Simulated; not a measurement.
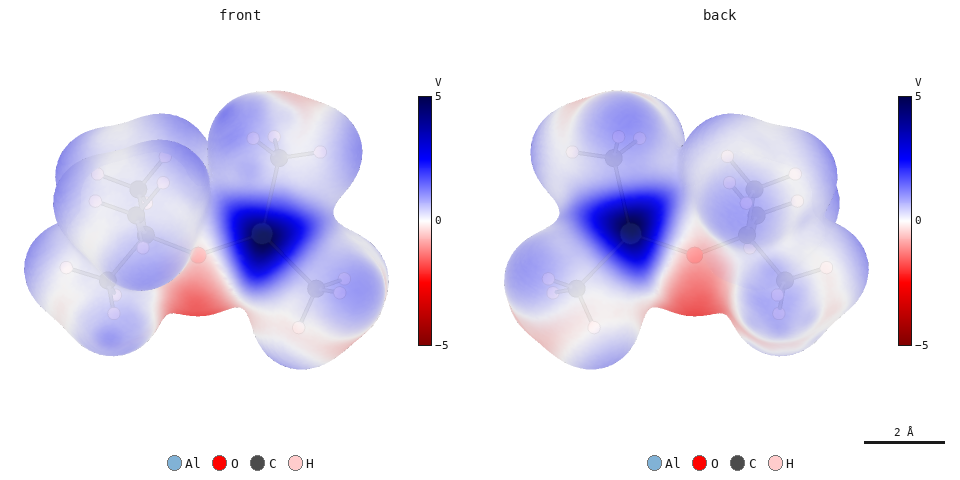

Figure. C$_{6}$H$_{15}$AlO. The electrostatic potential painted on the density surface at 0.004 e/bohr³, seen from the front and from behind; the colour scale runs from red (negative) to blue (positive).

The reactant side of a reaction path; geometry: PBE0-D4/def2-TZVP.

Method: RKS PBE0-D4/def2-TZVPP.

```json
{"atom": "Al", "x (Å)": "-0.0856", "y (Å)": "-1.2128", "z (Å)": "-1.1175"}
{"atom": "O", "x (Å)": "0.3535", "y (Å)": "-0.5046", "z (Å)": "0.3562"}
{"atom": "C", "x (Å)": "0.2346", "y (Å)": "0.7209", "z (Å)": "1.0397"}
{"atom": "C", "x (Å)": "1.0698", "y (Å)": "1.7778", "z (Å)": "0.3263"}
{"atom": "C", "x (Å)": "-1.2283", "y (Å)": "1.1477", "z (Å)": "1.0852"}
{"atom": "C", "x (Å)": "0.7606", "y (Å)": "0.5039", "z (Å)": "2.4521"}
{"atom": "H", "x (Å)": "1.8012", "y (Å)": "0.1748", "z (Å)": "2.4171"}
{"atom": "C", "x (Å)": "0.4883", "y (Å)": "-3.0556", "z (Å)": "-1.3679"}
{"atom": "C", "x (Å)": "-1.1164", "y (Å)": "-0.2238", "z (Å)": "-2.4517"}
{"atom": "H", "x (Å)": "1.0377", "y (Å)": "2.7329", "z (Å)": "0.8561"}
{"atom": "H", "x (Å)": "2.1109", "y (Å)": "1.4530", "z (Å)": "0.2643"}
{"atom": "H", "x (Å)": "0.6963", "y (Å)": "1.9406", "z (Å)": "-0.6883"}
{"atom": "H", "x (Å)": "-1.6145", "y (Å)": "1.3082", "z (Å)": "0.0752"}
{"atom": "H", "x (Å)": "-1.3518", "y (Å)": "2.0770", "z (Å)": "1.6466"}
{"atom": "H", "x (Å)": "-1.8298", "y (Å)": "0.3739", "z (Å)": "1.5684"}
{"atom": "H", "x (Å)": "0.1757", "y (Å)": "-0.2692", "z (Å)": "2.9550"}
{"atom": "H", "x (Å)": "0.7043", "y (Å)": "1.4222", "z (Å)": "3.0417"}
{"atom": "H", "x (Å)": "-0.3512", "y (Å)": "-3.7013", "z (Å)": "-1.6453"}
{"atom": "H", "x (Å)": "0.9503", "y (Å)": "-3.4665", "z (Å)": "-0.4677"}
{"atom": "H", "x (Å)": "1.2170", "y (Å)": "-3.1319", "z (Å)": "-2.1822"}
{"atom": "H", "x (Å)": "-1.0497", "y (Å)": "-0.6828", "z (Å)": "-3.4422"}
{"atom": "H", "x (Å)": "-0.7951", "y (Å)": "0.8180", "z (Å)": "-2.5413"}
{"atom": "H", "x (Å)": "-2.1780", "y (Å)": "-0.2027", "z (Å)": "-2.1800"}
```

Which sites attract a positive test charge, and which a negative one?

A positive charge is drawn to the negative regions and a negative charge to the positive ones. The most negative region (about −1.6 V, or −37 kcal/mol for a unit charge) lies over O2, the most positive (about +4.6 V, or +106 kcal/mol for a unit charge) over Al1. O2 is a likely acceptor of a hydrogen bond.

Time and hardware: a run of the PBE0-D4/def2-TZVPP calculation behind this (23 atoms in its input) took 19 s of wall time on one NVIDIA H100 GPU, with 5 threads of AMD EPYC 7R13. Command: `dft run in.yaml --threads 5 --pin off --events-out ev --progress --plain --max-ram 66560MiB --backend cuda --devices 0, --max-vram 37GiB`. The host and GPU were shared, and the program was a development build.
